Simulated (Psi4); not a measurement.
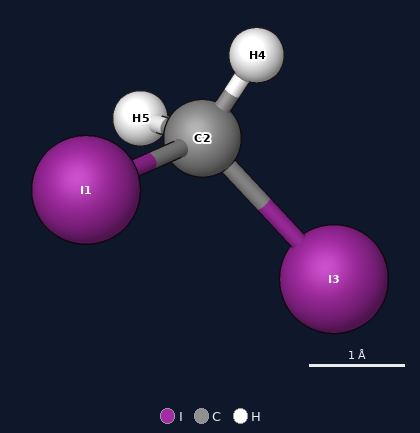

*The structure as given in the input (ball-and-stick view, seen at a tilt; atoms are numbered from 1 in the order of the input).*

Bond lengths as drawn: C–H 1.08 Å and C–I 2.12 Å.

## Single-point calculation of CH2I2 (part 1 of 2)

The run: single-point calculation of CH2I2, multiplicity 3. Method and program: CCSD/def2-SVP, UHF, core potentials def2 (Psi4 1.11).

The geometry is that of the parent species in another charge or spin state. The geometry comes from this level: PBE0-D4/def2-TZVP.

The input (job.py)
```python
import psi4

psi4.set_memory('1600 MB')
psi4.set_num_threads(1)
psi4.core.set_output_file('ch2i2.out', False)

molecule = psi4.geometry("""
0 3
I     -1.22718815    -1.88708051     3.06967112
C     -0.25171152     0.17139816    -0.23092453
I      3.63564409     0.08503768    -1.21339314
H     -0.76250449     2.12858751     0.09013994
H     -1.30013157    -0.63702668    -1.79353906
units bohr
symmetry c1
""")

options = {'basis': 'def2-SVP', 'reference': 'uhf', 'puream': True, 'e_convergence': 1e-09, 'd_convergence': 1e-08, 'scf_type': 'pk', 'num_frozen_docc': 9, 'maxiter': 200}
psi4.set_options(options)

e_tot = psi4.energy('ccsd')
print(f'ccsd energy: {e_tot:.10f} Eh')
```

Machine: 1 thread of Intel Xeon (Granite Rapids), 64 GiB of memory available, shared host.

Command:
```bash
python job.py
```

The program's output
```
=> Loading Basis Set <=

    Name: DEF2-SVP
    Role: ORBITAL
    Keyword: BASIS

    !!!  WARNING: ECP capability is in beta. Please check occupations closely.  !!!

         ---------------------------------------------------------
                                   SCF
                              UHF Reference
                        1 Threads,   1525 MiB Core
         ---------------------------------------------------------

  ==> Geometry <==

    Molecular point group: c1
    Full point group: C1

    Geometry (in Bohr), charge = 0, multiplicity = 3:

       Center              X                  Y                   Z               Mass
    ------------   -----------------  -----------------  -----------------  -----------------
         I           -2.349357366538    -1.046503174766     2.206859565676   126.904471900000
         C           -1.373880736538     1.011975495234    -1.093736084324    12.000000000000
         I            2.513474873462     0.925615015234    -2.076204694324   126.904471900000
         H           -1.884673706538     2.969164845234    -0.772671614324     1.007825032230
         H           -2.422300786538     0.203550655234    -2.656350614324     1.007825032230

  Running in c1 symmetry.

  Rotational constants: A =      0.76060  B =      0.02064  C =      0.02017 [cm^-1]
  Rotational constants: A =  22802.28967  B =    618.68887  C =    604.68177 [MHz]
  Nuclear repulsion =  193.142789903653664

  Charge       = 0
  Multiplicity = 3
  Electrons    = 58
  Nalpha       = 30
  Nbeta        = 28

  ==> Algorithm <==

  SCF Algorithm Type is PK.
  DIIS enabled.
  MOM disabled.
  Fractional occupation disabled.
  Guess Type is SAD.
  Energy threshold   = 1.00e-09
  Density threshold  = 1.00e-08
  Integral threshold = 1.00e-12

  ==> Primary Basis <==

  Basis Set: DEF2-SVP
    Blend: DEF2-SVP
    Number of shells: 32
    Number of basis functions: 76
    Number of Cartesian functions: 81
    Spherical Harmonics?: true
    Max angular momentum: 2

  Core potential: DEF2-SVP
    Number of shells: 8
    Number of ECP primitives: 58
    Number of ECP core electrons: 56
    Max angular momentum: 3

  ==> Integral Setup <==

  Using in-core PK algorithm.
   Calculation information:
      Number of atoms:                   5
      Number of AO shells:              32
      Number of primitives:             68
      Number of atomic orbitals:        81
      Number of basis functions:        76

      Integral cutoff                 1.00e-12
      Number of threads:                 1

  Performing in-core PK
  Using 8564402 doubles for integral storage.
  We computed 131366 shell quartets total.
  Whereas there are 139656 unique shell quartets.

  ==> DiskJK: Disk-Based J/K Matrices <==

    J tasked:                  Yes
    K tasked:                  Yes
    wK tasked:                  No
    Memory [MiB]:             1144
    Schwarz Cutoff:          1E-12

  Minimum eigenvalue in the overlap matrix is 1.2177196810E-02.
  Reciprocal condition number of the overlap matrix is 2.5947784434E-03.
    Using symmetric orthogonalization.

  ==> Pre-Iterations <==

  SCF Guess: Superposition of Atomic Densities via on-the-fly atomic UHF (no occupation information).

   -------------------------
    Irrep   Nso     Nmo
   -------------------------
     A         76      76
   -------------------------
    Total      76      76
   -------------------------

  ==> Iterations <==

                        Total Energy        Delta E     RMS |[F,P]|

   @UHF iter SAD:  -625.34659987083728   -6.25347e+02   0.00000e+00
   @UHF iter   1:  -631.92168084906473   -6.57508e+00   6.78006e-03 ADIIS/DIIS
   @UHF iter   2:  -632.08064660034802   -1.58966e-01   3.44906e-03 ADIIS/DIIS
   @UHF iter   3:  -632.11600052500228   -3.53539e-02   8.07744e-04 ADIIS/DIIS
   @UHF iter   4:  -632.12226972644703   -6.26920e-03   4.73373e-04 ADIIS/DIIS
   @UHF iter   5:  -632.12642201725214   -4.15229e-03   3.29098e-04 ADIIS/DIIS
   @UHF iter   6:  -632.13053140841112   -4.10939e-03   3.26029e-04 ADIIS/DIIS
   @UHF iter   7:  -632.13314608077746   -2.61467e-03   3.18935e-04 ADIIS/DIIS
   @UHF iter   8:  -632.13985920657706   -6.71313e-03   2.49220e-04 ADIIS/DIIS
   @UHF iter   9:  -632.14371550385590   -3.85630e-03   1.29111e-04 ADIIS/DIIS
   @UHF iter  10:  -632.14427476110598   -5.59257e-04   8.44565e-05 DIIS
   @UHF iter  11:  -632.14463917369335   -3.64413e-04   4.46220e-05 DIIS
   @UHF iter  12:  -632.14471333502934   -7.41613e-05   3.94421e-05 DIIS
   @UHF iter  13:  -632.14472663134211   -1.32963e-05   3.07100e-05 DIIS
   @UHF iter  14:  -632.14476408787209   -3.74565e-05   3.57169e-05 DIIS
   @UHF iter  15:  -632.14481040075270   -4.63129e-05   3.40518e-05 DIIS
   @UHF iter  16:  -632.14486517516048   -5.47744e-05   3.52429e-05 DIIS
   @UHF iter  17:  -632.14491681216930   -5.16370e-05   2.80942e-05 DIIS
   @UHF iter  18:  -632.14500261605053   -8.58039e-05   2.39321e-05 DIIS
   @UHF iter  19:  -632.14516095673196   -1.58341e-04   2.29622e-05 DIIS
   @UHF iter  20:  -632.14520174711299   -4.07904e-05   2.21885e-05 DIIS
   @UHF iter  21:  -632.14568760445479   -4.85857e-04   8.11192e-05 DIIS
   @UHF iter  22:  -632.14566592170775    2.16827e-05   5.88152e-05 DIIS
   @UHF iter  23:  -632.14579355611193   -1.27634e-04   1.16138e-04 ADIIS/DIIS
   @UHF iter  24:  -632.14581531552972   -2.17594e-05   1.04349e-04 ADIIS/DIIS
   @UHF iter  25:  -632.14584701180479   -3.16963e-05   1.30087e-04 ADIIS/DIIS
   @UHF iter  26:  -632.14588722480005   -4.02130e-05   9.94376e-05 DIIS
   @UHF iter  27:  -632.14593839966039   -5.11749e-05   5.73876e-05 DIIS
   @UHF iter  28:  -632.14596414461573   -2.57450e-05   2.31140e-05 DIIS
   @UHF iter  29:  -632.14597774467973   -1.36001e-05   2.20426e-05 DIIS
   @UHF iter  30:  -632.14598205351899   -4.30884e-06   5.95480e-06 DIIS
   @UHF iter  31:  -632.14598237325731   -3.19738e-07   5.59358e-07 DIIS
   @UHF iter  32:  -632.14598235795108    1.53062e-08   1.94605e-06 DIIS
   @UHF iter  33:  -632.14598238332837   -2.53773e-08   3.71796e-07 DIIS
   @UHF iter  34:  -632.14598238436599   -1.03762e-09   1.94995e-07 DIIS
   @UHF iter  35:  -632.14598238464407   -2.78078e-10   2.19026e-08 DIIS
   @UHF iter  36:  -632.14598238464441   -3.41061e-13   1.40385e-08 DIIS
   @UHF iter  37:  -632.14598238467374   -2.93312e-11   6.90190e-09 DIIS
  Energy and wave function converged.

  ==> Post-Iterations <==

   @Spin Contamination Metric:   2.275107144E-02
   @S^2 Expected:                2.000000000E+00
   @S^2 Observed:                2.022751071E+00
   @S   Expected:                1.000000000E+00
   @S   Observed:                1.000000000E+00

    Orbital Energies [Eh]
    ---------------------

    Alpha Occupied:

       1A    -11.279113     2A     -7.796619     3A     -7.723429
       4A     -5.658157     5A     -5.641869     6A     -5.633477
       7A     -5.580380     8A     -5.567898     9A     -5.566980
      10A     -2.350765    11A     -2.346491    12A     -2.339406
      13A     -2.327675    14A     -2.326883    15A     -2.275267
      16A     -2.270314    17A     -2.269370    18A     -2.257330
      19A     -2.257324    20A     -1.053529    21A     -0.932958
      22A     -0.828059    23A     -0.626400    24A     -0.584550
      25A     -0.510232    26A     -0.451094    27A     -0.422402
      28A     -0.362057    29A     -0.358069    30A     -0.227435

    Alpha Virtual:

      31A      0.122806    32A      0.196922    33A      0.228108
      34A      0.384617    35A      0.437303    36A      0.461493
      37A      0.479038    38A      0.481569    39A      0.519010
      40A      0.519375    41A      0.529340    42A      0.538584
      43A      0.556860    44A      0.569128    45A      0.588938
      46A      0.611191    47A      0.615911    48A      0.640595
      49A      0.726776    50A      0.742930    51A      0.855860
      52A      0.861293    53A      0.872010    54A      0.895085
      55A      0.989035    56A      1.002228    57A      1.167943
      58A      1.489941    59A      1.652818    60A      1.902782
      61A      2.062539    62A      2.173244    63A      2.212289
      64A      2.379469    65A      2.468574    66A      2.665030
      67A      3.112144    68A      3.252644    69A     19.112065
      70A     19.113307    71A     19.193923    72A     19.210882
      73A     19.397645    74A     19.482841    75A     56.371503
      76A     56.490953

    Beta Occupied:

       1A    -11.253168     2A     -7.785172     3A     -7.722011
       4A     -5.635258     5A     -5.634776     6A     -5.630172
       7A     -5.577401     8A     -5.566966     9A     -5.566678
      10A     -2.335887    11A     -2.334688    12A     -2.328868
      13A     -2.323252    14A     -2.322760    15A     -2.273495
      16A     -2.268581    17A     -2.268042    18A     -2.256877
      19A     -2.256872    20A     -0.987698    21A     -0.866221
      22A     -0.790326    23A     -0.610461    24A     -0.479593
      25A     -0.455670    26A     -0.392201    27A     -0.354437
      28A     -0.349950

    Beta Virtual:

      29A     -0.068023    30A      0.106763    31A      0.164467
      32A      0.212025    33A      0.241072    34A      0.411972
      35A      0.459874    36A      0.489084    37A      0.492634
      38A      0.521423    39A      0.538872    40A      0.567307
      41A      0.573954    42A      0.576099    43A      0.593369
      44A      0.603471    45A      0.616681    46A      0.623717
      47A      0.630554    48A      0.650408    49A      0.765903
      50A      0.768909    51A      0.870783    52A      0.885024
      53A      0.921579    54A      0.944110    55A      1.012259
      56A      1.014093    57A      1.179503    58A      1.497257
      59A      1.681222    60A      1.903526    61A      2.076996
      62A      2.193040    63A      2.235508    64A      2.406791
      65A      2.487196    66A      2.685178    67A      3.124157
      68A      3.268838    69A     19.116964    70A     19.134539
      71A     19.194679    72A     19.213693    73A     19.405620
      74A     19.486895    75A     56.374583    76A     56.492113

    Final Occupation by Irrep:
              A
    DOCC [    28 ]
    SOCC [     2 ]
    NA   [    30 ]
    NB   [    28 ]

  @UHF Final Energy:  -632.14598238467374

   => Energetics <=

    Nuclear Repulsion Energy =            193.1427899036536644
    One-Electron Energy =               -1472.1245332671114738
    Two-Electron Energy =                 646.8357609787840374
    Total Energy =                       -632.1459823846737436

  UHF NO Occupations:
  HONO-2 :   28  A 1.9949681
  HONO-1 :   29  A 1.0000000
  HONO-0 :   30  A 1.0000000
  LUNO+0 :   31  A 0.0050319
  LUNO+1 :   32  A 0.0030268
  LUNO+2 :   33  A 0.0020506
  LUNO+3 :   34  A 0.0006500

Computation Completed

Properties will be evaluated at   0.000000,   0.000000,   0.000000 [a0]

Properties computed using the SCF density matrix

 Multipole Moments:

 ------------------------------------------------------------------------------------
     Multipole            Electronic (a.u.)      Nuclear  (a.u.)        Total (a.u.)
 ------------------------------------------------------------------------------------

 L = 1.  Multiply by 2.5417464519 to convert [e a0] to [Debye]
 Dipole X            :          8.7474552           -8.4473212            0.3001340
 Dipole Y            :         -5.7481802            6.2223645            0.4741843
 Dipole Z            :          5.9432476           -6.7250670           -0.7818194
 Magnitude           :                                                    0.9623787

 ------------------------------------------------------------------------------------

	total time  =          3 seconds =       0.05 minutes
 MINTS: Wrapper to libmints.

   Calculation information:
      Number of threads:                 1
      Number of atoms:                   5
      Number of AO shells:              32
      Number of SO shells:              32
      Number of primitives:             68
      Number of atomic orbitals:        81
      Number of basis functions:        76

      Number of irreps:                  1
      Integral cutoff                 1.00e-12
      Number of functions per irrep: [  76 ]
```

The Psi4 run behind this (5 atoms in its input) took 62 s of wall time on one thread of Intel Xeon 6975P-C (Granite Rapids). The machine was shared with other jobs, which can slow a run.
